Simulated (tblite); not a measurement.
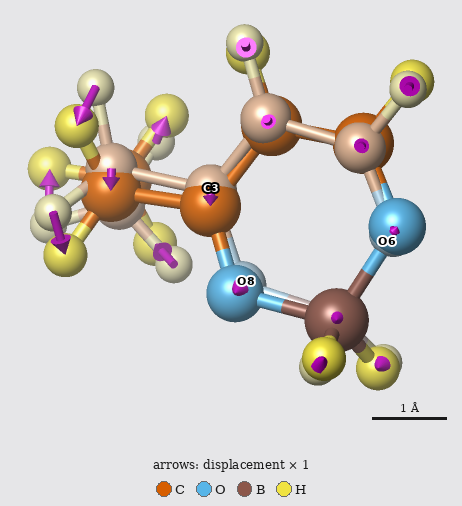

This is a relaxation of C₅H₉BO₂. The starting structure is drawn faded, the final one solid; purple arrows show the displacements, at their true length. The two geometries are superimposed by the best rigid fit.

The picture is a ball-and-stick view, seen from a free direction.

The calculation used tblite, GFN2-xTB geometry optimisation, gas phase. 

**Which element moves most?**

Hydrogen: up to 0.77 Å, against 0.35 Å for boron.

**What happened in the run?**

The atom that moves furthest after the best rigid fit is an H atom (0.77 Å). By element the largest moves are H 0.77 Å, B 0.35 Å, C 0.34 Å, O 0.34 Å. Among the contacts that change: C–O 1.367 → 1.263 Å, C–C 1.319 → 1.402 Å, B–O 1.466 → 1.541 Å, C–C 1.450 → 1.384 Å. Bond angles that change, for instance: C–C–H 104.3° → 110.7°, H–B–H 109.6° → 115.8°, H–C–H 113.9° → 108.6°. Among other motions, torsion angles change about C–C by about 40°, C–C by about 25°. The energy falls by 18.4 kcal/mol in 125 geometry steps. The run took 2.1 s on 1 thread of Intel(R) Xeon(R) Processor @ 2.50GHz (shared host).
